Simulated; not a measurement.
# SnSe2 monolayer (2H), mode at Γ of 85.3i cm⁻¹, pattern of space group no. 1: energy from the parent against largest atomic shift, fitted and tested on a withheld row

System: SnSe2 monolayer (2H), mode at Γ of 85.3i cm⁻¹, pattern of space group no. 1, 1 Sn and 2 Se in the cell. Cell as run: a = 3.794, b = 3.794, c = 30.460 Å, angles 90.0, 90.0, 120.0°, 3 atoms. From the study “SnSe2 monolayer (2H): a soft mode frozen in”.

Method: DFT PBE, scalar-relativistic, plane waves, PAW; PAW set soft_1. Settings shared by all rows: cutoff 420 eV. Each path keeps the symmetry of its pattern, so a lower phase may lie along a pattern not tried. In a sheet or slab the interpolated bending branch near Γ is rough, since the rotational sum rule isn't imposed. Spin-orbit coupling is left out, which can matter for the heavy elements here. A phonon run warned that its eigensolver left some bands unconverged in a pass. The starting cell was built on a prototype and not taken from a measurement.

Results; the value marked ? is withheld:

```csv
largest atomic shift (Å),energy from the parent (meV/atom)
0,0.00
0.04,-1.14
0.08,-4.44
0.14,-12.44
0.22,?
0.32,-35.44
0.45,-26.66
0.6,29.86
```

Q: What energy from the parent should the row at largest atomic shift = 0.22 Å hold? Fit a suitable law to the other rows.

**Law.** Measured from the parent, where it is zero, the energy is expanded in even powers of the amplitude, as for a mode whose two signs are alike. In symbols, E = c2 u² + c4 u⁴ + c6 u⁶, with energy from the parent in meV/atom.

**Fit.** Least squares on 6 rows gives c2 = -645.511, c4 = 3210.15 and c6 = -3296.8.

```
largest atomic shift (Å)  computed      fit  computed − fit
                    0.04     -1.14   -1.025          -0.115
                    0.08     -4.44   -4.001          -0.439
                    0.14    -12.44  -11.444          -0.996
                    0.32    -35.44  -35.979           0.539
                    0.45    -26.66  -26.456          -0.204
                     0.6     29.86   29.836           0.024
```

The quadratic term is negative, so the parent is unstable along this mode; the fit's minimum lies at u = 0.353 Å, 37 meV/atom down.

**Prediction.** At largest atomic shift = 0.22 Å the law predicts -24.097 meV/atom. The computed value is -25.00 meV/atom, 0.903 below the prediction (3.7 % of it). The row lies between fitted rows, so this is an interpolation. The miss is 1.8 times the rms residual of the fit, 0.505.

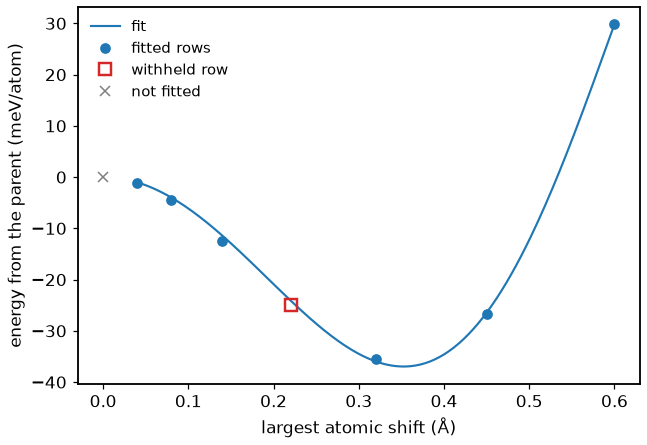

The rows, the fitted law and the withheld row.

Measured cost of this study's runs, whether or not they are used above (PBE, SnSe2, 3 atoms, cutoff 420 eV), all on 4 threads of Arm Neoverse V1, shared host:

| run | k-mesh | q-mesh | runs | wall time |
| --- | --- | --- | --- | --- |
| SCF | 6×6×1 | – | 1 | 2.8 s |
| cell relaxation | 6×6×1 | – | 1 | 15 s |
| cell relaxation | 12×12×1 | – | 4 | 28 s to 8.5 min each |
| SCF | 12×12×1 | – | 26 | 5.8 to 40 s each |
| DFPT phonons | 12×12×1 | – | 1 | 1.7 min |
| DFPT phonons | 12×12×1 | 3×3×1 | 1 | 7.5 min |
| cell relaxation | 9×9×1 | – | 1 | 12 s |
| DFPT phonons and Raman tensors | 9×9×1 | – | 1 | 22 min |
| cell relaxation | 8×8×1 | – | 1 | 34 s |
| DFPT phonons and Raman tensors | 8×8×1 | – | 1 | 22 min |

[Logs are printed without paths, hosts, clocks, repeated set-up lines and the standing remarks that a program may print on its own settings, such as how far it seeks lower states.]

[Hosts, paths, dates, database ids (printed as entryN), source tags and the programs' standing remarks are cut or masked in the printed files.]
